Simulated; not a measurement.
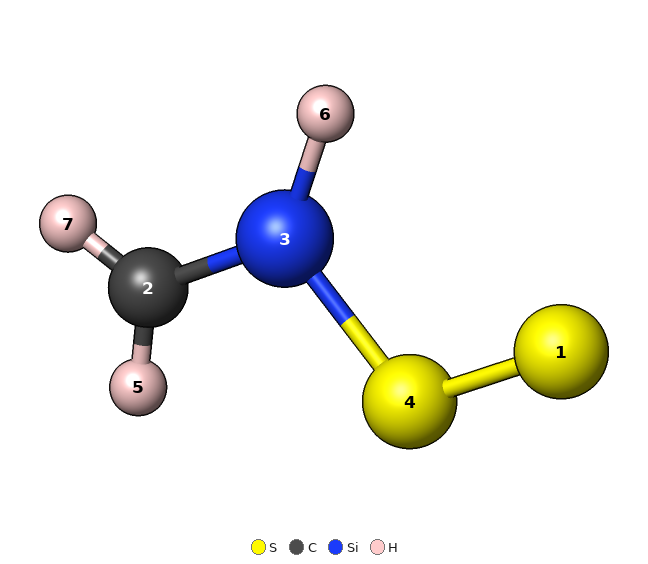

The atoms are numbered. Charge +1, singlet. The computed structure is the end point of a PBE0-D4/def2-TZVP optimisation. No frequency run is at hand to confirm it as a minimum.

List the bonds and their lengths.

| bond | length (Å) |
| --- | --- |
| S1–S4 | 1.901 |
| C2–Si3 | 1.731 |
| C2–H5 | 1.087 |
| C2–H7 | 1.087 |
| Si3–S4 | 2.127 |
| Si3–H6 | 1.470 |

The PBE0-D4/def2-TZVP run behind this (7 atoms in its input) took 2.1 min (wall time) on 2 threads of Arm Neoverse V1. The host was shared, and the program was a development build.
